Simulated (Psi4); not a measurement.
# A workflow on BH2O2F (SMILES OB(O)F), part 2 of 2

Psi4 1.11. Earlier steps stand in the parts before.

## Step 6: The doublet anion: a structure relaxation at UPBE0/def2-SVPD (density fitting) (run 5)

Contents of bfh2o2.py:

```python
import psi4

psi4.set_memory(1600000000)
psi4.set_num_threads(1)
psi4.core.set_output_file('bfh2o2.out', False)

molecule = psi4.geometry("""
-1 2
O
B 1 1.358285
O 2 1.349775 1 121.91377
F 2 1.339369 3 117.80039 1 179.76689
H 1 0.960261 2 113.88717 4 0.11426
H 3 0.960314 2 113.31171 4 179.87863
units angstrom
symmetry c1
""")

psi4.set_options({
    'basis': 'def2-SVPD',
    'reference': 'uks',
    'geom_maxiter': 50,
})

E = psi4.optimize('pbe0', molecule=molecule)
print(f'pbe0 energy: {E:.10f} Eh')
molecule.save_xyz_file('final.xyz', False)
```

Command:

```console
$ python bfh2o2.py
```

bfh2o2.out:

```text
[...]
  Running in c1 symmetry.
[...]
  Nuclear repulsion =  114.390798067372259
[...]
  Multiplicity = 2
[...]
  Nalpha       = 17
  Nbeta        = 16
[...]
    Number of basis functions: 105
[...]
   @DF-UKS iter   1:  -275.45881799047760   -3.58497e-02   9.62599e-03 ADIIS/DIIS
[...]
   @DF-UKS iter  10:  -276.01205053895023   -7.95808e-13   3.13201e-09 DIIS
[...]
   @S^2 Observed:                7.502135611E-01
[...]
    Orbital Energies [Eh]
    ---------------------
    Alpha Occupied:
       1A    -24.617151     2A    -19.080399     3A    -19.074477
       4A     -6.721963     5A     -1.059059     6A     -0.903681
       7A     -0.879585     8A     -0.444501     9A     -0.420884
      10A     -0.380524    11A     -0.323309    12A     -0.295800
      13A     -0.248896    14A     -0.237140    15A     -0.236471
      16A     -0.195303    17A      0.073405
    Alpha Virtual:
      18A      0.148288    19A      0.185906    20A      0.200368
      21A      0.216154    22A      0.233519    23A      0.239334
      24A      0.246904    25A      0.266036    26A      0.271104
[...]
  @DF-UKS Final Energy:  -276.01205053895023
   => Energetics <=
    Nuclear Repulsion Energy =            113.9842432209713792
    One-Electron Energy =                -612.3748702330190099
    Two-Electron Energy =                 246.8871773663395572
    DFT Exchange-Correlation Energy =     -24.5086008932421571
    Empirical Dispersion Energy =           0.0000000000000000
    VV10 Nonlocal Energy =                  0.0000000000000000
    Total Energy =                       -276.0120505389502341
[...]
 Multipole Moments:
 ------------------------------------------------------------------------------------
     Multipole            Electronic (a.u.)      Nuclear  (a.u.)        Total (a.u.)
 ------------------------------------------------------------------------------------
 L = 1.  Multiply by 2.5417464519 to convert [e a0] to [Debye]
 Dipole X            :          0.0010469           -0.0005651            0.0004817
 Dipole Y            :          2.8087757           -2.0761108            0.7326648
 Dipole Z            :          2.0400871           -2.0136587            0.0264283
 Magnitude           :                                                    0.7331415
[...]
  -Total Gradient:
     Atom            X                  Y                   Z
    ------   -----------------  -----------------  -----------------
       1        0.000015270714    -0.000190188181     0.000015613135
       2       -0.000053644576     0.000481377975    -0.000195650830
       3        0.000016178672    -0.000181544065     0.000231919899
       4        0.000017591215    -0.000136705007    -0.000049430257
       5        0.000002243311     0.000118676772    -0.000043176010
       6        0.000002348488     0.000052426313    -0.000039680010
[...]
    Final optimized geometry and variables:
    Molecular point group: c1
    Full point group: C1
    Geometry (in Angstrom), charge = -1, multiplicity = 2:
    O
    B             1    1.358104
    O             2    1.350190      1  124.444770
    F             2    1.353767      3  115.857129      1 -179.964898
    H             1    0.971224      2  111.332071      4   -0.015434
    H             3    0.970298      2  112.962994      4 -179.976779
[...]
```

Standard output:

```text
Some dependencies such as QCElemental have not yet finished migration to pydantic v2. If issues are encountered please downgrade pydantic or upgrade QCElemental as appropriate
	Previous geometry is closer to target in internal coordinates, so using that one.

	Best geometry has RMS(Delta(q)) = 1.95e-05

	Energy ratio indicates iffy step.
	Intrafrag trust radius decreased to   0.25.
	Previous geometry is closer to target in internal coordinates, so using that one.

	Best geometry has RMS(Delta(q)) = 3.24e-05

Optimizer: Optimization complete!
pbe0 energy: -276.0120505390 Eh
```

Run time: 51 s. Hardware: 1 thread of Intel Xeon Platinum 8488C (Sapphire Rapids), shared host; peak memory 0.66 GiB.

Step by step:

| step | energy from the first frame kept (eV) | largest force (eV/Å) |
| --- | --- | --- |
| 0 | 0.0000 | 0.7002 |
| 1 | -0.0145 | 0.3329 |
| 2 | -0.0164 | 0.1287 |
| 3 | -0.0166 | 0.1130 |
| 4 | -0.0171 | 0.0269 |

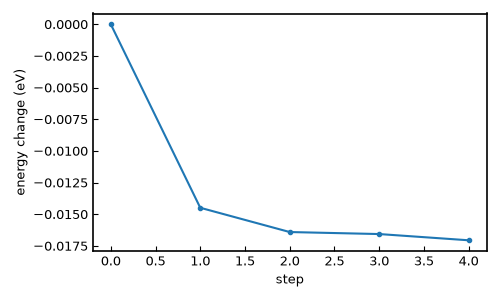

Energy along the run.

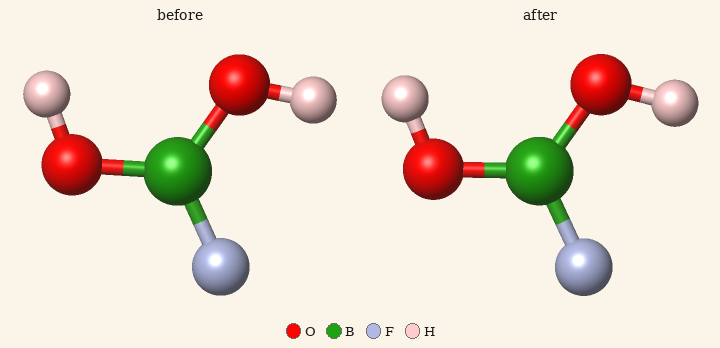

Before and after, at one scale.

After the run. Bond lengths: O1–B2 1.358 Å, B2–O3 1.350 Å, B2–F4 1.354 Å, O1–H5 0.971 Å, O3–H6 0.970 Å. Angles: O1–B2–O3 124.4°, O1–B2–F4 119.7°, O3–B2–F4 115.9°, B2–O1–H5 111.3°, B2–O3–H6 113.0°.

## Step 7: Outcome

What follows sums up all 2 parts.

| quantity | value |
| --- | --- |
| run 1, PBE0/def2-SVPD: total energy at the end | -276.04431 Eh |
| run 1, PBE0/def2-SVPD: dipole moment | 1.93 D |
| run 1, PBE0/def2-SVPD: HOMO energy | -9.90 eV |
| run 1, PBE0/def2-SVPD: LUMO energy | -0.18 eV |
| run 1, PBE0/def2-SVPD: HOMO–LUMO gap | 9.73 eV |
| doublet cation, run 2: total energy | -275.58161 Eh |
| doublet cation, run 2: HOMO energy (highest over α and β) | -17.78 eV |
| doublet cation, run 2: LUMO energy (lowest over α and β) | -15.30 eV |
| doublet cation, run 2: ⟨S²⟩ | 0.770 |
| doublet cation, run 3: total energy at the end | -275.59589 Eh |
| doublet cation, run 3: HOMO energy (highest over α and β) | -17.83 eV |
| doublet cation, run 3: LUMO energy (lowest over α and β) | -13.67 eV |
| doublet cation, run 3: ⟨S²⟩ | 0.758 |
| doublet anion, run 4: total energy | -276.01142 Eh |
| doublet anion, run 4: HOMO energy (highest over α and β) | 2.02 eV |
| doublet anion, run 4: LUMO energy (lowest over α and β) | 3.36 eV |
| doublet anion, run 4: ⟨S²⟩ | 0.750 |
| doublet anion, run 5: total energy at the end | -276.01205 Eh |
| doublet anion, run 5: HOMO energy (highest over α and β) | 2.00 eV |
| doublet anion, run 5: LUMO energy (lowest over α and β) | 3.34 eV |
| doublet anion, run 5: ⟨S²⟩ | 0.750 |
| adiabatic electron affinity (to the doublet anion, no zero-point term) | -0.878 eV |
| adiabatic ionisation energy (to the doublet cation, no zero-point term) | 12.202 eV |

What this shows: The adiabatic electron affinity (to the doublet anion, no zero-point term) is −0.88 eV (−84.7 kJ/mol). A negative value puts this state of the anion above the relaxed parent: the electron is not bound at this level, and such a value depends on the basis. The adiabatic ionisation energy (to the doublet cation, no zero-point term) is 12.20 eV (281 kcal/mol). The optimisation (run 1, PBE0/def2-SVPD) took 4 steps and changed the energy by -0.001 eV. The optimisation (doublet cation, run 3) took 29 steps and changed the energy by -0.389 eV. The HOMO (doublet anion, run 4) lies at positive energy, 2.02 eV; only total energies tell whether the electron is bound.
